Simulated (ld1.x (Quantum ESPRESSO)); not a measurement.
**Pseudopotential generation, with input and output: Pm**

System: promethium (Pm, Z = 61), core [Kr] 4d10, reference valence 4f5 5s2 5p6 5d1 6s1 6p0, valence charge 15.
Method: PAW potential, LDA (PZ), scalar-relativistic, made with ld1.x (Quantum ESPRESSO) 7.5.

## The input
```
 &input
   title='Pm', zed=61., rel=1, dft='PZ', iswitch=3,
   config='[Xe] 4f5 5d1 6s1 6p0',
   nld=4, rlderiv=3.35, eminld=-5.0, emaxld=5.0, deld=0.02
 /
 &inputp
   pseudotype=3, lpaw=.true., tm=.true., lloc=-1, rcloc=0.95,
   nlcc=.true., new_core_ps=.true., rcore=1.10,
   which_augfun='PSQ', rmatch_augfun_nc=.true.,
   file_pseudopw='Pm.UPF', file_wfcaegen='ae.wfc', file_wfcncgen='nc.wfc', file_beta='beta', file_chi='chi', file_wfcusgen='us.wfc'
 /
8
5S  1  0   2.00   0.00  1.85  2.00  0.0
6S  2  0   1.00   0.00  1.85  2.00  0.0
5P  2  1   6.00   0.00  2.55  3.10  0.0
6P  3  1   0.00   0.00  2.55  3.10  0.0
5D  3  2   1.00   0.00  2.15  2.40  0.0
5D  3  2   0.00   4.70  2.15  2.40  0.0
4F  4  3   5.00   0.00  0.80  1.10  0.0
4F  4  3   0.00   2.95  0.80  1.10  0.0
 &test
   configts(1)='4f5 5s2 5p6 5d1 6s1 6p0'
 /
```

Hardware: 1 CPU thread, shared host.

Command:
```bash
ld1.x < Pm.in > Pm.out
```

## The program's output
```
     Program LD1 v.7.5
     --------------------------- All-electron run ----------------------------

     Pm
     scalar relativistic calculation

     atomic number is 61.00
     dft =PZ   lsd =0 sic =0 latt =0  beta=0.20 tr2=1.0E-14
     Exchange-correlation= PZ
                           (   1   1   0   0   0   0   0)
     mesh =1259 r(mesh) = 100.89962 a.u. xmin = -7.00 dx = 0.01250
     1 Ry =  13.60569312 eV, c = 137.03599908

     n l     nl                  e(Ry)          e(Ha)          e(eV)
     1 0     1S 1( 2.00)     -3305.9105     -1652.9552    -44979.2032
     2 0     2S 1( 2.00)      -537.5130      -268.7565     -7313.2375
     2 1     2P 1( 6.00)      -480.2253      -240.1126     -6533.7974
     3 0     3S 1( 2.00)      -117.1182       -58.5591     -1593.4739
     3 1     3P 1( 6.00)       -99.1295       -49.5647     -1348.7255
     4 0     4S 1( 2.00)       -23.1903       -11.5951      -315.5196
     4 1     4P 1( 6.00)       -17.2824        -8.6412      -235.1395
     3 2     3D 1(10.00)       -74.4152       -37.2076     -1012.4701
     5 0     5S 1( 2.00)        -3.0005        -1.5003       -40.8246
     5 1     5P 1( 6.00)        -1.5917        -0.7958       -21.6558
     4 2     4D 1(10.00)        -8.9369        -4.4685      -121.5932
     4 3     4F 1( 5.00)        -0.0940        -0.0470        -1.2785
     5 2     5D 1( 1.00)        -0.0983        -0.0492        -1.3377
     6 0     6S 1( 1.00)        -0.2435        -0.1217        -3.3128
     6 1     6P 1( 0.00)        -0.0813        -0.0407        -1.1064

     final scf error:  8.8E-15 reached in  35 iterations

     Etot =  -20026.898058 Ry,  -10013.449029 Ha, -272479.829176 eV

     Ekin =   21356.804792 Ry,   10678.402396 Ha,  290574.132086 eV
     Encl =  -48715.073493 Ry,  -24357.536747 Ha, -662802.340410 eV
     Eh   =    7774.564949 Ry,    3887.282475 Ha,  105778.344864 eV
     Exc  =    -443.194306 Ry,    -221.597153 Ha,   -6029.965716 eV

     normalization and overlap integrals

     s(1S/1S) =  1.000000  <r> =   0.0232  <r2> =    0.0007  r(max) =   0.0148
     s(2S/2S) =  1.000000  <r> =   0.0990  <r2> =    0.0116  r(max) =   0.0843
     s(2P/2P) =  1.000000  <r> =   0.0871  <r2> =    0.0093  r(max) =   0.0673
     s(3S/3S) =  1.000000  <r> =   0.2608  <r2> =    0.0777  r(max) =   0.2379
     s(3P/3P) =  1.000000  <r> =   0.2590  <r2> =    0.0777  r(max) =   0.2350
     s(4S/4S) =  1.000000  <r> =   0.5931  <r2> =    0.3972  r(max) =   0.5497
     s(4P/4P) =  1.000000  <r> =   0.6281  <r2> =    0.4488  r(max) =   0.5779
     s(3D/3D) =  1.000000  <r> =   0.2363  <r2> =    0.0657  r(max) =   0.1924
     s(5S/5S) =  1.000000  <r> =   1.4410  <r2> =    2.3401  r(max) =   1.2861
     s(5P/5P) =  1.000000  <r> =   1.7038  <r2> =    3.3110  r(max) =   1.4574
     s(4D/4D) =  1.000000  <r> =   0.6884  <r2> =    0.5503  r(max) =   0.6000
     s(4F/4F) =  1.000003  <r> =   1.0852  <r2> =    1.7289  r(max) =   0.6387
     s(5D/5D) =  1.000000  <r> =   3.6281  <r2> =   16.8346  r(max) =   2.3143
     s(6S/6S) =  1.000000  <r> =   4.4679  <r2> =   22.7701  r(max) =   3.7215
     s(6P/6P) =  1.000000  <r> =   6.3921  <r2> =   47.1067  r(max) =   5.2811

     ------------------------ End of All-electron run ------------------------

     --------------------- Generating PAW atomic setup --------------------

      Generating local potential from pseudized AE potential:
      Matching radius rcloc =   0.9500

      Local pseudo, rcloc= 0.941 Estimated cut-off energy=    27.92 Ry

      Computing core charge for nlcc:

       r > 1.11 : true rho core
      Core charge pseudized with two Bessel functions
      Integrated core pseudo-charge :  17.61
      Wfc-us  5S rcutus= 1.992  Estimated cut-off energy=    13.31 Ry
      Wfc-us  6S rcutus= 1.992  Estimated cut-off energy=    24.94 Ry
      Wfc-us  5P rcutus= 3.124  Estimated cut-off energy=     8.95 Ry
      Wfc-us  6P rcutus= 3.124  Estimated cut-off energy=    16.80 Ry
      Wfc-us  5D rcutus= 2.373  Estimated cut-off energy=    19.72 Ry
      Wfc-us  5D rcutus= 2.373  Estimated cut-off energy=    38.62 Ry
      Wfc-us  4F rcutus= 1.093  Estimated cut-off energy=   130.72 Ry
      Wfc-us  4F rcutus= 1.093  Estimated cut-off energy=   166.60 Ry

     Required augmentation: PSQ   radius:    3.100000

     Q pseudized with Bessel functions
     Expected ecutrho=     858.1357 due to l1=  3   l2=  3

 %%%%%%%%%%%%%%%%%%%%%%%%%%%%%%%%%%%%%%%%%%%%%%%%%%%%%%%%%%%%%%%%%%%%%%%%%%%%%%
     Error in routine new_paw_hamiltonian (1):
     negative rho
 %%%%%%%%%%%%%%%%%%%%%%%%%%%%%%%%%%%%%%%%%%%%%%%%%%%%%%%%%%%%%%%%%%%%%%%%%%%%%%

     stopping ...
```

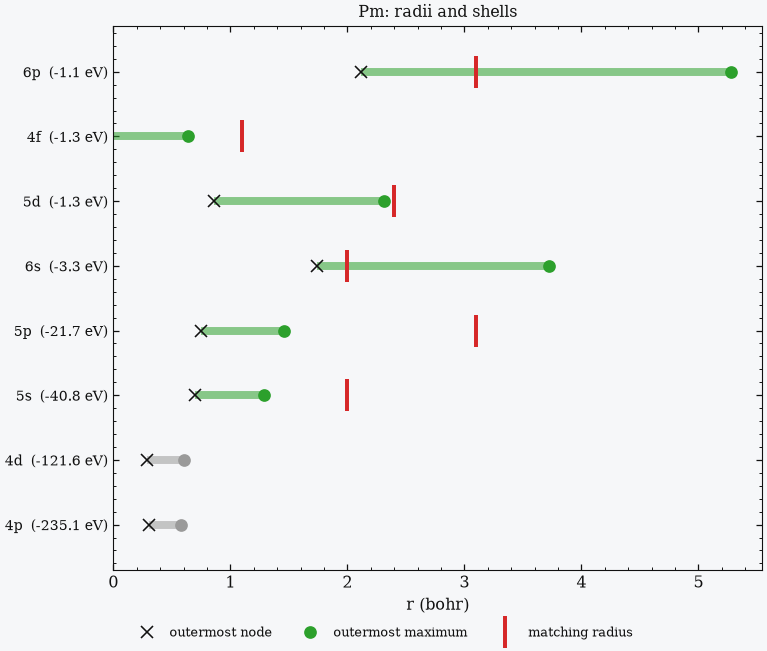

*Outer shells of the all-electron reference atom: each bar runs from the outermost node (or the nucleus) to the outermost maximum of u(r); the tick is the radius chosen for the pseudo-wave. Shells without a tick have no pseudo-wave of their own. Levels, nodes and maxima are from ld1.x, scalar-relativistic.*

- Radii against the shells: 5s: 2.00 bohr, outside the maximum; 5p: 3.10 bohr, outside the maximum; 6s: 2.00 bohr, between node and maximum; 5d: 2.40 bohr, outside the maximum; 4f: 1.10 bohr, outside the maximum; 6p: 3.10 bohr, between node and maximum.

## What the run reported

```
quantity                value
 outcome  ended with an error
```

## What went wrong

The generator stopped with the message “new_paw_hamiltonian: negative rho”. In words: the spherical valence density built from the smooth waves and the augmentation charge turned negative at some radius.

The run behind this lasted 0.24 s of wall time on one thread (processor not recorded).
